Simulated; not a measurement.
System: LiBr, space group Fm-3m (No. 225) (cell built by us, not taken from a database).

Starting cell:
```yaml
crystal:
  lattice:
    - [0.00000, 2.75546, 2.75546]
    - [2.75546, 0.00000, 2.75546]
    - [2.75546, 2.75546, 0.00000]
  atoms:
    - { symbol: Li, position: [0.50000, 0.50000, 0.50000] }
    - { symbol: Br, position: [0.00000, 0.00000, 0.00000] }
```

Computed with an electronic-structure code: elastic stress-strain coefficients at zero temperature from small strains of the given cell, Voigt order xx yy zz yz xz xy, Cartesian axes of the cell vectors; plane waves with PAW datasets, Γ-centred k mesh. Level: PBE, no spin polarisation.

```csv
setting,value
wave cutoff,420 eV
k mesh,8×8×8
occupations,fixed
ions,relaxed
strain amplitude,0.002
```

Describe the result: the Young's modulus as a surface whose radius and colour give its value in each direction.

Over all directions E runs from 32 to 46 GPa, a ratio of 1.46. E is 32 GPa along x, y and z alike, and 46 GPa along the body diagonal x + y + z. The Hill averages are K = 26 GPa and G = 16 GPa, Poisson's ratio 0.24; K/G = 1.61.

Stiffness matrix C (GPa), Voigt order:
```json
{"": "xx", "xx": "42.0", "yy": "17.6", "zz": "17.6", "yz": "0.0", "xz": "0.0", "xy": "0.0"}
{"": "yy", "xx": "17.6", "yy": "42.0", "zz": "17.6", "yz": "0.0", "xz": "0.0", "xy": "0.0"}
{"": "zz", "xx": "17.6", "yy": "17.6", "zz": "42.0", "yz": "0.0", "xz": "0.0", "xy": "0.0"}
{"": "yz", "xx": "0.0", "yy": "0.0", "zz": "0.0", "yz": "19.2", "xz": "0.0", "xy": "0.0"}
{"": "xz", "xx": "0.0", "yy": "0.0", "zz": "0.0", "yz": "0.0", "xz": "19.2", "xy": "0.0"}
{"": "xy", "xx": "0.0", "yy": "0.0", "zz": "0.0", "yz": "0.0", "xz": "0.0", "xy": "19.2"}
```

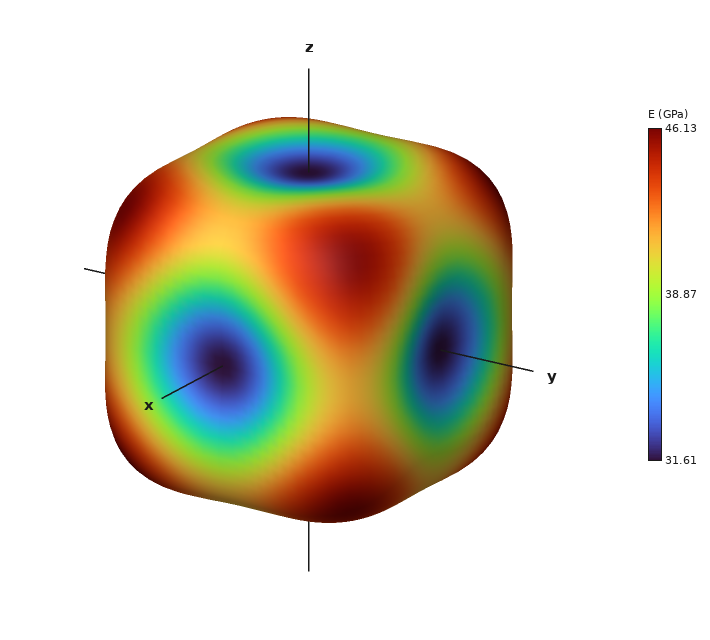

Run time: the PBE elastic-constant run behind this (2 atoms in its input) needed 8.4 s of wall time on one thread of Arm Neoverse V1, with a peak memory of 0.33 GiB. The command was `dft run input.yaml --threads 1 --pin off --max-ram 2560MiB --backend cpu --events-out ev --progress --plain --runs-dir out`. The host was shared with other jobs. The program was a development build.
